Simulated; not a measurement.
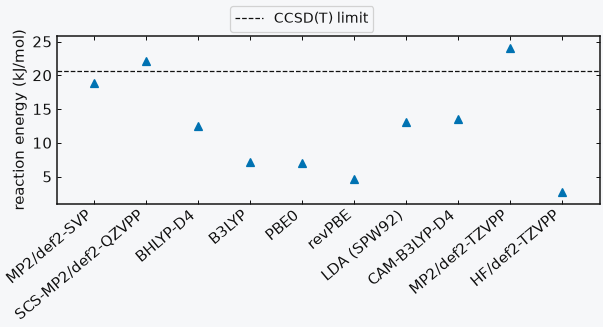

Electronic reaction energy of GaN₂H₅ ([NH2][GaH][NH2]) + H₂ ([H][H]) → GaNH₄ ([NH2][GaH2]) + NH₃ (N) (SMILES in brackets) at several levels (functionals in def2-TZVPP unless a basis is named), isolated molecules at PBE0-D4 triple-zeta geometries, minima by their frequencies, no zero-point or thermal terms. The line is frozen-core CCSD(T) at the basis limit (MP2 extrapolated from triple and quadruple zeta, plus CCSD(T) less MP2 in a smaller set). No dispersion term is added to B3LYP, PBE0 and revPBE. The distance of MP2/def2-SVP, SCS-MP2/def2-QZVPP and MP2/def2-TZVPP to the limit includes basis error. The limit lies 4.3 kJ/mol from CCSD(T)/def2-TZVPP, so the line itself is uncertain by a part of that.

What range do the values span, the line included?

From 2.7 kJ/mol (HF/def2-TZVPP) to 24.1 kJ/mol (MP2/def2-TZVPP).

Give the values.

| level | kJ/mol | less CCSD(T) limit |
| --- | --- | --- |
| MP2/def2-SVP | 18.8 | −1.7 |
| SCS-MP2/def2-QZVPP | 22.1 | 1.5 |
| BHLYP-D4 | 12.5 | −8.1 |
| B3LYP | 7.2 | −13.4 |
| PBE0 | 7.0 | −13.6 |
| revPBE | 4.7 | −15.9 |
| LDA (SPW92) | 13.1 | −7.5 |
| CAM-B3LYP-D4 | 13.5 | −7.1 |
| MP2/def2-TZVPP | 24.1 | 3.5 |
| HF/def2-TZVPP | 2.7 | −17.8 |
| CCSD(T) limit | 20.6 | 0.0 |

Note: no scalar relativity up to krypton; outer-core shells are correlated without core-valence functions, which makes the correlated values less sure.
